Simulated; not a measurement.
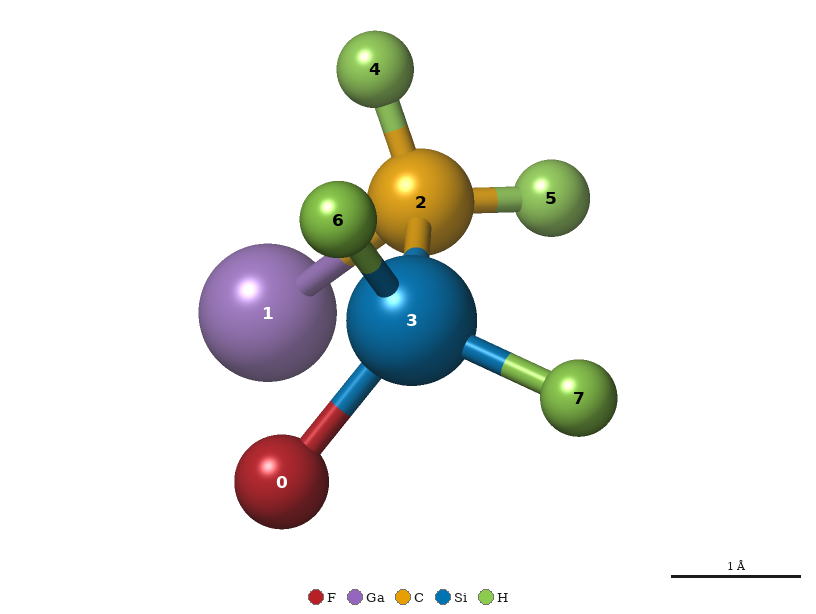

Starting geometry of the run. Atoms are numbered from 0, in the order of the input.

The calculation was set up as follows.

```yaml
crystal:
  periodic: [false, false, false]
  atoms:
    - {symbol: F, position_ang: [-0.157499, -1.694836, 0.995391]}
    - {symbol: Ga, position_ang: [0.538613, 1.163740, 2.091821]}
    - {symbol: C, position_ang: [0.197969, 0.911198, 0.061464]}
    - {symbol: Si, position_ang: [-0.198758, -0.823704, -0.373471]}
    - {symbol: H, position_ang: [1.105027, 1.261256, -0.445431]}
    - {symbol: H, position_ang: [-0.619787, 1.593634, -0.198774]}
    - {symbol: H, position_ang: [0.797158, -1.461124, -1.273163]}
    - {symbol: H, position_ang: [-1.570622, -1.007266, -0.913737]}
basis:
  gaussian: {orbitals: "6-31G*"}
hamiltonian: {xc: {name: r2SCAN}}
md: {timestep: 0.5 fs, n_steps: 20, ensemble: nve, temperature: 300, initial_velocities: maxwell_boltzmann, seed: 659}
```

It was started with:

```sh
dft run in.yaml --threads 2 --pin off --events-out ev --progress --plain --max-ram 4352MiB
```

Output (its end):

```
mean field -64064.87012755 eV, -2354.3405524588 hartree, gradient 1.6e-5 eV, S^2 0.000000; 1 other end points of the search recorded, 0 dependent functions left out
the calculation of the forces begins
reference -64064.87014060 eV, -2354.3405529385 hartree; 32, 32 occupied and 60, 60 virtual orbitals, 1065 factors
md step    20: t =    10.00 fs  T =   150.3 K  F+E_penalty+E_count = -64064.87012755 eV  E_kin = 0.116533 eV  conserved = -64064.75359410 eV  (28 SCF iters)
Total energy: -64064.87014060 eV, -2354.3405529385 hartree
Atom 0 at    -0.155023    -1.675559     1.009711 Å, force    -0.168429    -0.115875     0.320190 eV/Å
Atom 1 at     0.537794     1.156509     2.096905 Å, force     0.037658    -0.091132    -0.460189 eV/Å
Atom 2 at     0.203101     0.908413     0.021361 Å, force     1.246952    -0.059925     0.202691 eV/Å
Atom 3 at    -0.196731    -0.814361    -0.365979 Å, force    -0.067751    -0.859674    -1.205614 eV/Å
Atom 4 at     1.005931     1.244986    -0.673281 Å, force    -0.170596     0.010823     0.538779 eV/Å
Atom 5 at    -0.663529     1.488860    -0.191128 Å, force    -1.042339     0.924398    -0.183715 eV/Å
Atom 6 at     0.827870    -1.461611    -1.287504 Å, force    -0.325222     0.218482     0.324433 eV/Å
Atom 7 at    -1.566125    -0.976066    -1.031656 Å, force     0.489726    -0.027097     0.463424 eV/Å
Dipole moment:     0.042875     0.390768    -0.109576 e Å
```

The run converged.

The calculation behind this (8 atoms in its input) took 84 s on 2 threads of Arm Neoverse V1. The host was shared with other jobs. The program was a development build.
